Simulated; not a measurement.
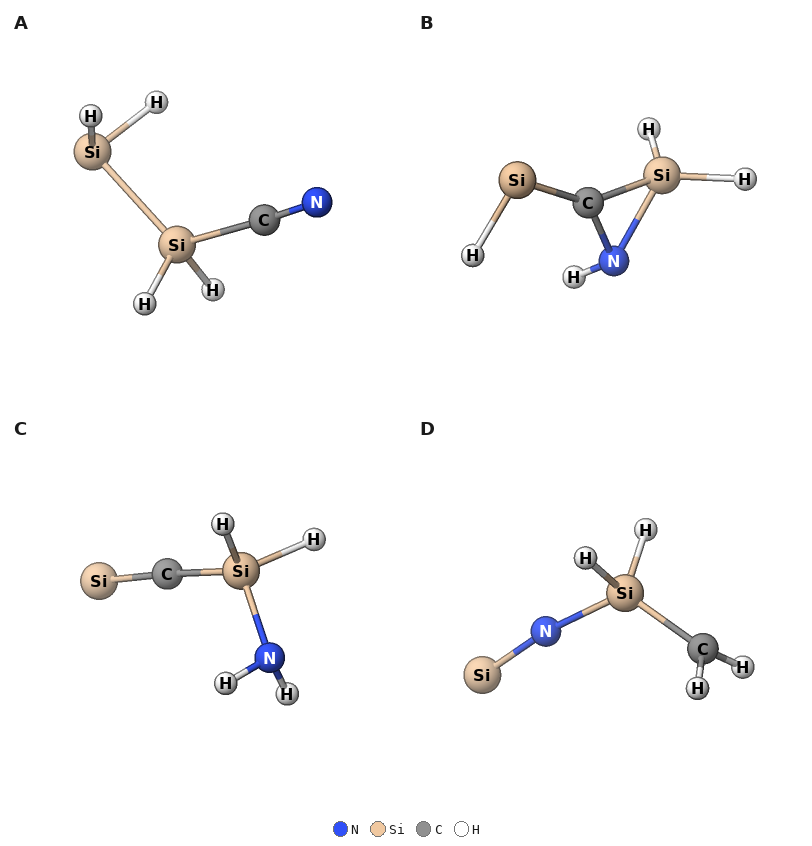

4 stationary structures of one formula. Charge −1, singlet. Geometries: PBE0-D4/def2-TZVPD. Electronic energies: PBE0-D4/def2-TZVPPD, without zero-point energy. No frequency run is at hand to confirm each as a minimum. Each is one conformer, not always the lowest.

**Which is lowest in energy, and by how much?**

A is lowest (Cs); C lies 54.6 kJ/mol above it (Cs), D lies 71.6 kJ/mol above it (Cs), B lies 220.2 kJ/mol above it (C1).

Time and hardware: 4 timed runs behind this (PBE0-D4/def2-TZVPPD; inputs of 8 atoms) took 4.4 to 4.8 s of wall time each, on 2 threads of Arm Neoverse V2. The hosts were shared, and the program was a development build.
